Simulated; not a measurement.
# HSE06/def2-SVPD run of S2F2 (Thio-thionyl fluoride)

What is the electronic atomisation energy of S2F2 (Thio-thionyl fluoride) at HSE06/def2-SVPD? 

Program for the calculation: unnamed code.

33 further runs of the same task are left out: 33 set aside as unsound or not needed.

### 1 The molecule

S2F2: 4 atoms, total charge 0, spin state singlet. SMILES: `FS(F)=S`. Geometry: relaxed at PBE0-D4/def2-TZVP.

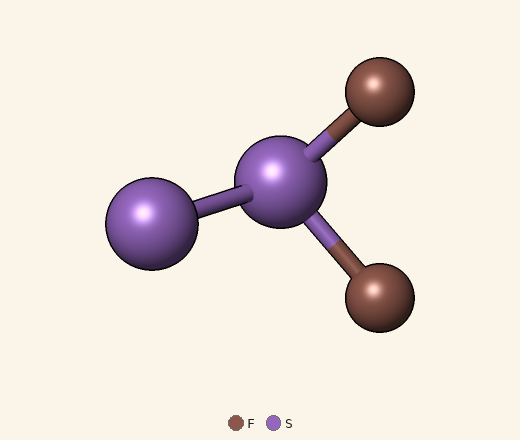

The structure, seen from a chosen angle (fluorine brown, sulfur purple).

### 2 A single-point energy at HSE06/def2-SVPD

input.yaml

```yaml
crystal:
  periodic: [false, false, false]
  atoms:
    - {symbol: F, position_ang: [0.734930, 0.336790, 1.199050]}
    - {symbol: S, position_ang: [-0.480890, -0.090070, 0.240730]}
    - {symbol: F, position_ang: [0.313460, -1.382440, -0.286190]}
    - {symbol: S, position_ang: [-0.567510, 1.135710, -1.153590]}
basis:
  gaussian:
    orbitals: def2-SVPD
hamiltonian:
  xc: {name: HSE06}
accuracy: high
output: {orbitals: {seedname: orbitals}}
```

Launch:

```console
$ dft run input.yaml --threads 1 --pin off --max-ram 3480MiB --events-out events.jsonl --progress --plain --runs-dir runs
```

Output:

```text
Warning: RAYON_NUM_THREADS=1 ignored (pool sized by the plan → 1); use --threads N
Functional definition: HSE06
  name "HSE06"
  parameter a = 0.25
  parameter omega = 0.11/bohr
  exchange = pbe_x - a*pbe_x_sr(omega) + a*exact_x_sr(omega)
  correlation = pbe_c
1885 factors; integrals over basis functions are off by at most 3.1e-9 eV
133 factors; integrals over basis functions are off by at most 1.0e-9 eV
mean field evaluation 1: about -27076.3137 eV, gradient 4.0e1 eV
mean field evaluation 2: about -27069.6055 eV, gradient 7.1e1 eV
mean field evaluation 4: about -27079.1429 eV, gradient 4.3e0 eV
mean field evaluation 8: about -27079.4490 eV, gradient 2.9e-1 eV
mean field evaluation 16: about -27079.4492 eV, gradient 4.2e-5 eV
mean field -27079.44919294 eV, -995.1514027305 hartree, gradient 4.6e-8 eV, S^2 0.000000; 0 other end points of the search recorded, 0 dependent functions left out
reference -27079.44919662 eV, -995.1514028657 hartree; 25, 25 occupied and 75, 75 virtual orbitals, 1885 factors
Total energy: -27079.44919662 eV, -995.1514028657 hartree
```

Wall time 6.6 s (1 thread of Arm Neoverse V2, shared host); peak memory 0.33 GiB.

### 3 The F atom at the same level

job.yaml

```yaml
crystal:
  periodic: [false, false, false]
  atoms:
    - {symbol: F, position_ang: [0.000000, 0.000000, 0.000000]}
basis:
  gaussian: {orbitals: def2-SVPD}
hamiltonian: {xc: {name: HSE06}}
accuracy: high
magnetization: {spin_polarized: true, initial_magnetization: 1}
```

Run the same way, it converges to -99.55565 Eh (log not shown).

### 4 The S atom, same level

input.yaml

```yaml
crystal:
  periodic: [false, false, false]
  atoms:
    - {symbol: S, position_ang: [0.000000, 0.000000, 0.000000]}
basis:
  gaussian:
    orbitals: def2-SVPD
accuracy: high
magnetization:
  spin_polarized: true
  initial_magnetization: 2
hamiltonian:
  xc: {name: HSE06}
```

Run the same way, it converges to -397.83592 Eh (log not shown).

### 5 What came out

Level: HSE06/def2-SVPD.

| quantity | value |
| --- | --- |
| molecule: total energy | -995.15140 Eh |
| molecule: HOMO energy | -7.89 eV |
| molecule: LUMO energy | -2.76 eV |
| molecule: HOMO–LUMO gap | 5.13 eV |
| F atom: total energy | -99.55565 Eh |
| F atom: ⟨S²⟩ | 0.752 |
| S atom: total energy | -397.83592 Eh |
| S atom: ⟨S²⟩ | 2.004 |
| electronic atomisation energy | 10.021 eV |

What this shows: Taking the molecule apart into free atoms costs 10.02 eV (967 kJ/mol), before zero-point energy and without spin-orbit coupling.
